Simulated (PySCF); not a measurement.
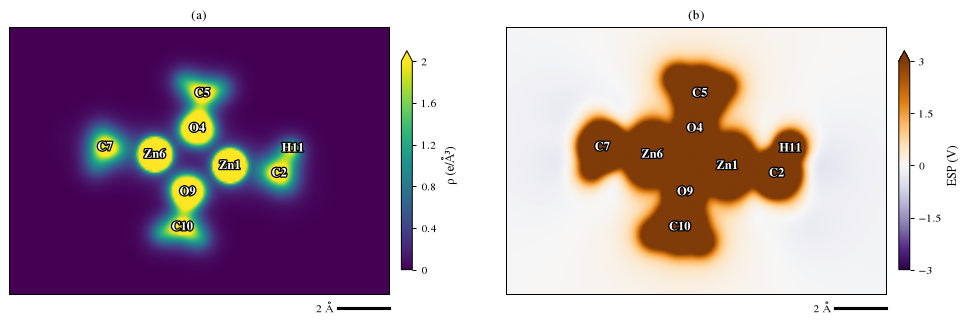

Figure 1: C₆H₁₆O₂Zn₂. (a) total electron density; (b) electrostatic potential on the plane of atoms O4, Zn1 and O9.

Geometry: PBE0-D3(BJ)/def2-SVP.

Computed with CAM-B3LYP/def2-SVPD, SCF density, gas phase (PySCF).

```xyz
26

Zn   -1.3581   -0.2672    0.6823
C    -3.1965   -0.8155    1.0994
C    -4.0604   -1.1379   -0.1183
O     0.4752   -0.8658    0.9644
C     0.9615   -1.9312    1.7169
Zn    1.4250    0.5573    0.0288
C     3.2618    1.1023   -0.4016
C     3.8778    0.4064   -1.6138
O    -0.4096    1.1330   -0.2888
C    -0.8968    2.2881   -0.8944
H    -3.1516   -1.6877    1.7747
H    -3.6683   -0.0112    1.6913
H    -4.1658   -0.2713   -0.7920
H    -3.6384   -1.9571   -0.7237
H    -5.0834   -1.4477    0.1616
H     1.9480   -2.2686    1.3488
H     0.2829   -2.8032    1.6705
H     1.0840   -1.6690    2.7861
H     3.2666    2.1961   -0.5527
H     3.8888    0.9275    0.4906
H     3.3009    0.5893   -2.5354
H     4.9093    0.7477   -1.8139
H     3.9265   -0.6873   -1.4838
H    -1.8950    2.1211   -1.3396
H    -0.9950    3.1285   -0.1792
H    -0.2308    2.6292   -1.7083
```

> Describe what can be read from this map.

The plane passes through Zn, C, O and H nuclei. C–O (1.39 Å): ρ at the midpoint is about 2.1 e/Å³, with its minimum of 1.8 e/Å³ about 0.5 Å from C. Zn–O (1.95 Å): the density is about 0.56 e/Å³ at the midpoint. C–Zn (1.96 Å): ρ is about 0.74 e/Å³ halfway. C–H (1.10 Å): ρ is about 1.9 e/Å³ halfway. Outside the dense part of the molecule the potential is most negative (−0.4 V) near H11.

The TDDFT CAM-B3LYP/def2-SVPD run behind this (26 atoms in its input) took 2.7 min on 2 threads of AMD EPYC 9R45, with a peak memory of 3.2 GiB. The host was shared with other jobs.
